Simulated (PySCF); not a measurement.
# One shape, several levels: HNCO (SMILES N=C=O)

Aim: a comparison of 6 runs (HF/STO-3G, B3LYP/6-31G*, M06-L/def2-TZVPP, wB97M-V/def2-TZVPP, wB97X/def2-TZVPP, SCS-MP2/def2-TZVPP) of HNCO. Input form: a Python script.

The results are computed with PySCF 2.14.0.

1 further run of the same task is left out (set aside as unsound or not needed). Runs told in other sessions of the task aren't counted.

### Step 1. The system as given

HNCO has 4 atoms, charge 0, and is taken as a singlet. SMILES: `N=C=O`. The N1–H4 distance was set to 2.209 Å, away from the relaxed value. At this shape a bond of the SMILES string is far longer than usual.

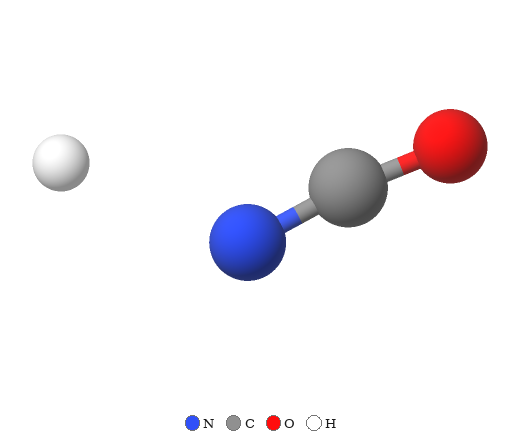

The structure, seen from a chosen angle (nitrogen blue, carbon grey, oxygen red, hydrogen white).

### Step 2. The energy at HF/STO-3G (run 1)

File input.py:

```python
from pyscf import gto

system = gto.M(
    atom='N -0.591815 -0.361520 -0.921087; C -1.559115 0.190080 -0.452087; O -2.558615 0.674480 -0.115087; H 1.419000 -0.415200 -0.007200',
    max_memory=1860,
    basis='sto-3g',
    spin=0,
    verbose=4,
)

myscf = system.RHF()
myscf.conv_tol = 1e-10
myscf.kernel()
if not myscf.converged:
    myscf = myscf.newton().run(myscf.mo_coeff, myscf.mo_occ)

energy = myscf.e_tot
print(f'total energy: {energy:.8f} hartree')
```

On the command line:

```console
$ OMP_NUM_THREADS=1 python input.py
```

Standard output:

```text
PySCF version 2.14.0

[INPUT] num. atoms = 4
[INPUT] num. electrons = 22
[INPUT] charge = 0
[INPUT] spin (= nelec alpha-beta = 2S) = 0
[INPUT] symmetry False subgroup None
[INPUT] Mole.unit = angstrom
[INPUT] Symbol           X                Y                Z      unit          X                Y                Z       unit  Magmom
[INPUT]  1 N     -0.591815000000  -0.361520000000  -0.921087000000 AA   -1.118368266409  -0.683173788553  -1.740602166897 Bohr   0.0
[INPUT]  2 C     -1.559115000000   0.190080000000  -0.452087000000 AA   -2.946300346701   0.359199141757  -0.854320614476 Bohr   0.0
[INPUT]  3 O     -2.558615000000   0.674480000000  -0.115087000000 AA   -4.835081608204   1.274582476497  -0.217482910498 Bohr   0.0
[INPUT]  4 H      1.419000000000  -0.415200000000  -0.007200000000 AA    2.681521370758  -0.784614286919  -0.013606028097 Bohr   0.0

nuclear repulsion = 56.5473647590762
number of shells = 10
number of NR pGTOs = 48
number of NR cGTOs = 16
basis = sto-3g
ecp = {}

******** <class 'pyscf.scf.hf.RHF'> ********
method = RHF
initial guess = minao
damping factor = 0
level_shift factor = 0
DIIS = <class 'pyscf.scf.diis.CDIIS'>
diis_start_cycle = 1
diis_space = 8
diis_damp = 0
SCF conv_tol = 1e-10
SCF conv_tol_grad = None
SCF max_cycles = 50
direct_scf = True
direct_scf_tol = 1e-13
Set gradient conv threshold to 1e-05
Initial guess from minao.
init E= -165.799531048885
  HOMO = -0.250057523905934  LUMO = -0.0822232267128205  gap/eV = 4.56700
cycle= 1 E= -165.012136363451  delta_E= 0.787  |g|= 0.648  |ddm|= 3.06
  HOMO = -0.132786094232447  LUMO = -0.0422339469243802  gap/eV = 2.46405
cycle= 2 E= -165.070103289998  delta_E= -0.058  |g|= 0.524  |ddm|= 2.04
  HOMO = -0.243859070887388  LUMO = 0.00251584803731886  gap/eV = 6.70420
cycle= 3 E= -165.203455973981  delta_E= -0.133  |g|= 0.0859  |ddm|=  1.1
  HOMO = -0.261200818765021  LUMO = 0.00218664547975433  gap/eV = 7.16714
cycle= 4 E= -165.20842791935  delta_E= -0.00497  |g|= 0.0324  |ddm|= 0.237
  HOMO = -0.266635161437465  LUMO = 0.0204011940712754  gap/eV = 7.81066
cycle= 5 E= -165.208955722133  delta_E= -0.000528  |g|= 0.0134  |ddm|= 0.0576
  HOMO = -0.266366585781693  LUMO = 0.0216729170013181  gap/eV = 7.83795
cycle= 6 E= -165.20905127338  delta_E= -9.56e-05  |g|= 0.00349  |ddm|= 0.0259
  HOMO = -0.264199021947604  LUMO = 0.0190253175071196  gap/eV = 7.70693
cycle= 7 E= -165.209062766345  delta_E= -1.15e-05  |g|= 0.00149  |ddm|= 0.00959
  HOMO = -0.264794484612725  LUMO = 0.0198627030167429  gap/eV = 7.74592
cycle= 8 E= -165.209066400785  delta_E= -3.63e-06  |g|= 0.000542  |ddm|= 0.00702
  HOMO = -0.264732197791327  LUMO = 0.0198494441353634  gap/eV = 7.74386
cycle= 9 E= -165.209066919263  delta_E= -5.18e-07  |g|= 6.86e-05  |ddm|= 0.00333
  HOMO = -0.264739473150397  LUMO = 0.0198538053429458  gap/eV = 7.74418
cycle= 10 E= -165.209066924664  delta_E= -5.4e-09  |g|= 2.15e-05  |ddm|= 0.000274
  HOMO = -0.264734283697857  LUMO = 0.0198506141944734  gap/eV = 7.74395
cycle= 11 E= -165.209066925169  delta_E= -5.05e-10  |g|= 4.47e-06  |ddm|= 8.65e-05
  HOMO = -0.264733926494563  LUMO = 0.0198512042375367  gap/eV = 7.74396
cycle= 12 E= -165.209066925195  delta_E= -2.63e-11  |g|= 1.66e-06  |ddm|= 1.75e-05
  HOMO = -0.264733676119606  LUMO = 0.0198514880760217  gap/eV = 7.74396
Extra cycle  E= -165.209066925198  delta_E= -2.5e-12  |g|= 9.23e-07  |ddm|= 4.45e-06
converged SCF energy = -165.209066925198
total energy: -165.20906693 hartree
```

It took 0.6 s on 1 thread of Arm Neoverse V2, shared host; peak memory 0.12 GiB.

### Step 3. A single-point energy at B3LYP/6-31G(d) (spherical functions) (run 2)

File start.xyz:

```xyz
4

N     -0.591815    -0.361520    -0.921087
C     -1.559115     0.190080    -0.452087
O     -2.558615     0.674480    -0.115087
H      1.419000    -0.415200    -0.007200
```

File run.py:

```python
from pyscf import gto, dft

mol = gto.Mole()
mol.atom = 'start.xyz'
mol.max_memory = 1860
mol.basis = '6-31g*'
mol.verbose = 3
mol.charge = 0
mol.spin = 0
mol.build()

mf = dft.RKS(mol, xc='b3lyp')
mf.grids.level = 5
mf.conv_tol = 1e-10
mf.kernel()
if not mf.converged:
    mf = mf.newton().run(mf.mo_coeff, mf.mo_occ)

energy = mf.e_tot
print('E(%s) = %.9f' % ('B3LYP', energy))
```

On the command line:

```console
$ OMP_NUM_THREADS=1 python run.py
```

Standard output:

```text
converged SCF energy = -168.485764953768
E(B3LYP) = -168.485764954
```

Run time: 4.5 s. Hardware: 1 thread of Arm Neoverse V2, shared host; peak memory 0.25 GiB.

Run 3 isn't shown in full; the table further down has it.

### Step 4. The energy at wB97M-V/def2-TZVPP (run 4)

File run.py:

```python
from pyscf import gto, dft

mol = gto.Mole()
mol.atom = '''
N     -1.118368    -0.683174    -1.740602
C     -2.946300     0.359199    -0.854321
O     -4.835082     1.274582    -0.217483
H      2.681521    -0.784614    -0.013606
'''
mol.unit = 'bohr'
mol.verbose = 4
mol.basis = 'def2-tzvpp'
mol.max_memory = 1860
mol.build()

calc0 = dft.RKS(mol)
calc0.xc = 'wb97m-v'
calc0.conv_tol = 1e-10
calc0.nlcgrids.level = 1
calc0.grids.level = 5
calc0.kernel()
if not calc0.converged:
    calc0 = calc0.newton().run(calc0.mo_coeff, calc0.mo_occ)

e_final = calc0.e_tot
print('Final energy', e_final)
```

On the command line:

```console
$ OMP_NUM_THREADS=1 python run.py
```

Standard output:

```text
PySCF version 2.14.0

[INPUT] num. atoms = 4
[INPUT] num. electrons = 22
[INPUT] charge = 0
[INPUT] spin (= nelec alpha-beta = 2S) = 0
[INPUT] symmetry False subgroup None
[INPUT] Mole.unit = bohr
[INPUT] Symbol           X                Y                Z      unit          X                Y                Z       unit  Magmom
[INPUT]  1 N     -0.591814859022  -0.361520111893  -0.921086911682 AA   -1.118368000000  -0.683174000000  -1.740602000000 Bohr   0.0
[INPUT]  2 C     -1.559114816534   0.190079924985  -0.452087204010 AA   -2.946300000000   0.359199000000  -0.854321000000 Bohr   0.0
[INPUT]  3 O     -2.558615207329   0.674479747849  -0.115087047363 AA   -4.835082000000   1.274582000000  -0.217483000000 Bohr   0.0
[INPUT]  4 H      1.418999803803  -0.415199848169  -0.007199985132 AA    2.681521000000  -0.784614000000  -0.013606000000 Bohr   0.0

nuclear repulsion = 56.5473603873775
number of shells = 39
number of NR pGTOs = 154
number of NR cGTOs = 107
basis = def2-tzvpp
ecp = {}

[... 69 lines left out ...]
converged SCF energy = -168.50218747828
Final energy -168.5021874782805
```

It took 52 s on 1 thread of Arm Neoverse V2, shared host; peak memory 0.59 GiB.

Run 5 isn't shown in full; the table further down has it.

### Step 5. A single-point energy at SCS-MP2/def2-TZVPP (run 6)

File job.py:

```python
from pyscf import gto, mp

mol = gto.M(
    atom='''
N   -0.591815  -0.361520  -0.921087
C   -1.559115   0.190080  -0.452087
O   -2.558615   0.674480  -0.115087
H    1.419000  -0.415200  -0.007200
''',
    basis='def2-tzvpp',
    max_memory=1860,
    verbose=4,
    spin=0,
)

calc0 = mol.RHF()
calc0.conv_tol = 1e-10
calc0.kernel()
if not calc0.converged:
    calc0 = calc0.newton().run(calc0.mo_coeff, calc0.mo_occ)

pt = mp.MP2(calc0, frozen=3).run()
e_tot = calc0.e_tot + 1.2 * pt.e_corr_os + pt.e_corr_ss / 3
print(f'total energy: {e_tot:.8f} hartree')
```

On the command line:

```console
$ OMP_NUM_THREADS=1 python job.py
```

Standard output:

```text
PySCF version 2.14.0

[INPUT] num. atoms = 4
[INPUT] num. electrons = 22
[INPUT] charge = 0
[INPUT] spin (= nelec alpha-beta = 2S) = 0
[INPUT] symmetry False subgroup None
[INPUT] Mole.unit = angstrom
[INPUT] Symbol           X                Y                Z      unit          X                Y                Z       unit  Magmom
[INPUT]  1 N     -0.591815000000  -0.361520000000  -0.921087000000 AA   -1.118368266409  -0.683173788553  -1.740602166897 Bohr   0.0
[INPUT]  2 C     -1.559115000000   0.190080000000  -0.452087000000 AA   -2.946300346701   0.359199141757  -0.854320614476 Bohr   0.0
[INPUT]  3 O     -2.558615000000   0.674480000000  -0.115087000000 AA   -4.835081608204   1.274582476497  -0.217482910498 Bohr   0.0
[INPUT]  4 H      1.419000000000  -0.415200000000  -0.007200000000 AA    2.681521370758  -0.784614286919  -0.013606028097 Bohr   0.0

nuclear repulsion = 56.5473647590762
number of shells = 39
number of NR pGTOs = 154
number of NR cGTOs = 107
basis = def2-tzvpp
ecp = {}

******** <class 'pyscf.scf.hf.RHF'> ********
method = RHF
initial guess = minao
damping factor = 0
level_shift factor = 0
DIIS = <class 'pyscf.scf.diis.CDIIS'>
diis_start_cycle = 1
diis_space = 8
diis_damp = 0
SCF conv_tol = 1e-10
SCF conv_tol_grad = None
SCF max_cycles = 50
direct_scf = True
direct_scf_tol = 1e-13
Set gradient conv threshold to 1e-05
Initial guess from minao.
init E= -167.969916791708
  HOMO = -0.312400673471369  LUMO = -0.149869790602278  gap/eV = 4.42269
cycle= 1 E= -167.480734312226  delta_E= 0.489  |g|= 0.627  |ddm|= 1.74
  HOMO = -0.33418219725483  LUMO = -0.185266017479009  gap/eV = 4.05222
cycle= 2 E= -167.552806412423  delta_E= -0.0721  |g|= 0.501  |ddm|= 0.659
  HOMO = -0.408292021091106  LUMO = -0.147279329097277  gap/eV = 7.10252
cycle= 3 E= -167.598230526896  delta_E= -0.0454  |g|= 0.0638  |ddm|= 0.252
  HOMO = -0.406889600510933  LUMO = -0.117939703366812  gap/eV = 7.86273
cycle= 4 E= -167.601065712355  delta_E= -0.00284  |g|= 0.0337  |ddm|= 0.0925
  HOMO = -0.404784710486958  LUMO = -0.10839932872214  gap/eV = 8.06506
cycle= 5 E= -167.601651390109  delta_E= -0.000586  |g|= 0.0147  |ddm|= 0.0495
  HOMO = -0.404156028400724  LUMO = -0.107848998917671  gap/eV = 8.06292
cycle= 6 E= -167.601772620022  delta_E= -0.000121  |g|= 0.00591  |ddm|= 0.0268
  HOMO = -0.402816398976526  LUMO = -0.107832545897612  gap/eV = 8.02692
cycle= 7 E= -167.601793375115  delta_E= -2.08e-05  |g|= 0.00336  |ddm|= 0.00899
  HOMO = -0.402807158731097  LUMO = -0.107245949117576  gap/eV = 8.04263
cycle= 8 E= -167.601800987445  delta_E= -7.61e-06  |g|= 0.00126  |ddm|= 0.0057
  HOMO = -0.402564192817522  LUMO = -0.107068660749675  gap/eV = 8.04084
cycle= 9 E= -167.601803732157  delta_E= -2.74e-06  |g|= 0.000433  |ddm|= 0.00396
  HOMO = -0.402427791084786  LUMO = -0.107089825125911  gap/eV = 8.03656
cycle= 10 E= -167.601804055231  delta_E= -3.23e-07  |g|= 0.000109  |ddm|= 0.00142
  HOMO = -0.402420556171244  LUMO = -0.107121352529223  gap/eV = 8.03550
cycle= 11 E= -167.601804065831  delta_E= -1.06e-08  |g|= 2.64e-05  |ddm|= 0.000216
  HOMO = -0.402418859659502  LUMO = -0.107118880597305  gap/eV = 8.03552
cycle= 12 E= -167.601804066328  delta_E= -4.97e-10  |g|= 1.35e-05  |ddm|= 5.16e-05
  HOMO = -0.402419267163854  LUMO = -0.107119705328742  gap/eV = 8.03551
cycle= 13 E= -167.601804066405  delta_E= -7.76e-11  |g|= 4.43e-06  |ddm|= 1.57e-05
  HOMO = -0.402419302277874  LUMO = -0.107119571893474  gap/eV = 8.03551
Extra cycle  E= -167.601804066422  delta_E= -1.65e-11  |g|= 2.71e-06  |ddm|= 5.92e-06
converged SCF energy = -167.601804066422

******** <class 'pyscf.mp.mp2.RMP2'> ********
nocc = 8, nmo = 104
frozen orbitals 3
E(RMP2) = -168.212800194323  E_corr = -0.610996127900671
E(SCS-RMP2) = -168.200586489439  E_corr = -0.598782423016814
E_corr(same-spin) = -0.155091842843067
E_corr(oppo-spin) = -0.455904285057604
total energy: -168.20058649 hartree
```

It took 2.5 s on 1 thread of Arm Neoverse V2, shared host; peak memory 0.28 GiB.

### Step 6. The series

| run | level | integration grid | nlc grid | energy (Eh) | dipole moment (D) of the reference | HOMO energy (eV) | LUMO energy (eV) | wall time |
| --- | --- | --- | --- | --- | --- | --- | --- | --- |
| 1 | HF/STO-3G | – | – | -165.209067 | 2.25 | -7.20 | 0.54 | 0.6 s |
| 2 | B3LYP/6-31G* (spherical functions) | 5 | – | -168.485765 | 2.21 | -8.04 | -5.78 | 4.5 s |
| 3 | M06-L/def2-TZVPP | 5 | – | -168.551115 | 2.06 | -7.36 | -6.43 | 33 s |
| 4 | wB97M-V/def2-TZVPP | 5 | 1 | -168.502187 | 2.86 | -10.74 | -3.94 | 52 s |
| 5 | wB97X/def2-TZVPP | 5 | – | -168.497195 | 2.90 | -10.90 | -3.98 | 20 s |
| 6 | SCS-MP2/def2-TZVPP | – | – | -168.200586 | 3.45 | -10.95 | -2.91 | 2.5 s |

### Step 7. What came out

```
                                          quantity          value
                               run 6: total energy  -168.20059 Eh
       run 6: dipole moment (Hartree–Fock density)         3.45 D
        run 6: HOMO energy (Hartree–Fock orbitals)      -10.95 eV
        run 6: LUMO energy (Hartree–Fock orbitals)       -2.91 eV
      run 6: HOMO–LUMO gap (Hartree–Fock orbitals)        8.04 eV
run 6: correlation energy (3 core orbitals frozen)     -598.8 mEh
```

Over runs 1, 2, 3, 4, 5 the dipole moment (its size) runs from 2.06 D (M06-L/def2-TZVPP) to 2.90 D (wB97X/def2-TZVPP). Over runs 1, 2, 3, 4, 5 the HOMO–LUMO gap runs from 0.93 eV (M06-L/def2-TZVPP) to 7.74 eV (HF/STO-3G). The two ends differ in method and basis. Totals of different functionals can't be ranked against each other. In run 1 the basis is minimal, so the values are rough. In all runs a closed-shell determinant meets a far-stretched bond; if it breaks into open shells, such a determinant describes it badly, and no broken-symmetry solution was shown. All runs together took 1.9 min, the longest 52 s.
